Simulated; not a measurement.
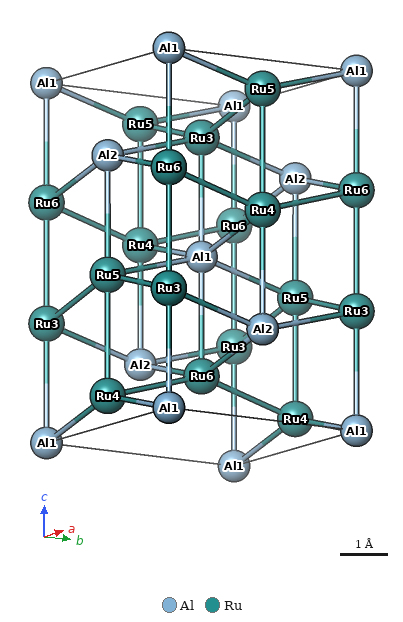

**Figure 1.** The structure (ball-and-stick view of the cell 2 times as large as that of the calculation, set on its symmetry axes, seen at an oblique angle; atoms are numbered from 1 in the order of the input).

**Single-point calculation, with input and output: AlRu2**

System: AlRu2 (I4₁/amd, 6 atoms in the cell).
Method: DFT, PBE, plane waves, PAW.

The structure was made by swapping elements on the sites of another compound; it need not be a known phase.

### Input
```yaml
crystal:
  lattice:
    - [-2.4042854921, 2.4042854921, 3.932434272]
    - [2.4042854921, -2.4042854921, 3.932434272]
    - [2.4042854921, 2.4042854921, -3.932434272]
  atoms:
    - { symbol: Al, position: [0.0, 0.0, 0.0], spin: -0.5 }
    - { symbol: Al, position: [0.75, 0.25, 0.5], spin: -4.0 }
    - { symbol: Ru, position: [0.331690281, 0.331690281, 0.0], spin: -0.5 }
    - { symbol: Ru, position: [0.081690281, 0.581690281, 0.5], spin: -0.5 }
    - { symbol: Ru, position: [0.418309719, 0.918309719, 0.5], spin: 0.5 }
    - { symbol: Ru, position: [0.668309719, 0.668309719, 0.0], spin: 2.0 }
basis:
  ecutwfc: 420
kpoints:
  mp_grid: { grid: [18, 18, 18] }
hamiltonian:
  xc: pbe
scf:
  occupations: { method: gaussian, width: 0.1 }
output:
  forces: true
  eigenvalues: true
  stress: true
magnetization:
  spin_polarized: true
```

Run as:
```bash
dft run input.yaml --threads 1 --pin off --max-ram 2560MiB --backend cpu --events-out ev --progress --plain --runs-dir out
```

### The program's output
```
Warning: where an SCF of this run starts from atoms to list the orders of its open shells, Al (site 1, from 0) starts with -1.00 μB on its 3p shell, in the place of the -4.00 μB that the deck gives it: its open shells can hold no more by Hund's first rule. To start from spheres of the given moment, type scf.initial_density.shell_occupations: []
Engine: dft, x86_64-unknown-linux-gnu
Pseudopotentials: kind: paw
Pseudopotential: Al, paw, valence charge 3, recommended cutoff 420 eV (normal), Al.paw
Pseudopotential: Ru, paw, valence charge 16, recommended cutoff 420 eV (normal), Ru.paw
Functional definition: PBE
  parameter kappa = 0.804
  parameter beta = 0.06672455060314922
  exchange = pbe_x(kappa = kappa, mu = beta*pi^2/3)
  correlation = pbe_c(beta = beta)
name one with --spill-dir DIR, on a local disk that has 1.16 GiB free on top of a fifth of its size, which is kept free (a 1 TiB disk: 205.96 GiB free)
with nothing else changed it takes a maximum of at least 2.59 GiB, with nothing to spare, and 2.85 GiB leaves up to a tenth: --max-ram 2.85GiB where that set the maximum, else more of the term that did, and with no share typed, where 2.85 GiB is over 0.88 of the host's memory or its container's limit, a share of 0.88 or more that holds the maximum too (--max-ram-frac F), where one does; The budget is ten elevenths of this run's memory maximum, which was set by `override`, `--max-ram`. Only more of that lifts it, as far as the next of its terms, where there is one: `probe`, the memory found free on the host or within its container's limit (plus what this process already holds); `hard-limit-fraction`, `--max-ram-frac`'s share of the host's memory or its container's limit, at most the whole. Or run on fewer --threads (every phase holds memory for each worker), or reduce the deck (k-points, bands, cutoff, basis.xc_grid; a resume cannot: its deck is fixed); --dry-run prints the memory plan (there is none under scf.eigensolver.kind: dense, nor of a phonons: deck that is refused for the q-mesh of its integrals; under relax.cell it leaves out what runs after the relaxation; the manual's page Python interface lists what else it leaves out, under The engine at run.memory_plan())
```

### What the run reported

```csv
quantity,value
outcome,refused by the program
space group (tolerance 0.01 Å),I4₁/amd (141)
hardware,"1 thread of Intel Xeon (Granite Rapids), 192 GiB of memory available, shared host"
```

Settings chosen away from the usual ones: kpoints.mp_grid.grid set to [18, 18, 18] (from [12, 12, 12]); magnetization set to {"spin_polarized": true}. The program refused the input: “memory limit exceeded: the `cold-start seed` phase needs 2.59 GiB against the run's memory maximum of 2.50 GiB; largest carriers: wavefunctions 2.15 GiB, unmodelled-tail allowance 0.28 GiB, plane-wave basis 0.10 GiB, ion tables 0.06 GiB, trial-orbital tables 0.00 GiB …”

Run time: the run behind this (6 atoms in its input) lasted 11 s of wall time on one thread of Intel Xeon 6975P-C (Granite Rapids). The machine was shared, so the time is rough. The program was a development build.
